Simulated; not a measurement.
# Electron bands of In₂Te₂ monolayer

In₂Te₂ monolayer; a = 4.313 Å in the plane. The bands below were calculated with the PBE functional (a plane-wave cutoff of 420 eV and 12 × 12 × 1 k-points). Zero is the top of the valence band.

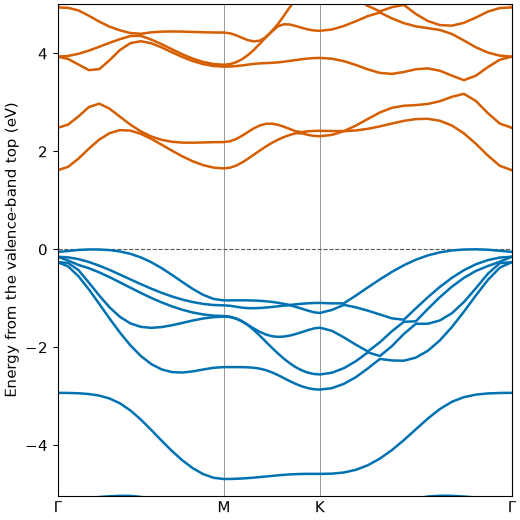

**Where on the path does the valence band peak?** Between Γ and K (about 19 % of the way from Γ). Another maximum, between Γ and M (about 19 % of the way from Γ), lies only 3 meV lower.

**Where is the bottom of the conduction band?** At Γ.

**Is the gap on this path direct, and how large is it?** Indirect, 1.62 eV; the smallest vertical gap is 1.67 eV.

Gaps from PBE tend to fall short of measured ones, often by a third or more. Spin–orbit coupling is left out.

Measured cost: 38 s on 2 threads of Intel Xeon at 2.70GHz, shared host (SCF, bands and DOS, PBE-D3(BJ), InTe, 4 atoms, k-mesh 12×12×1, cutoff 420 eV).
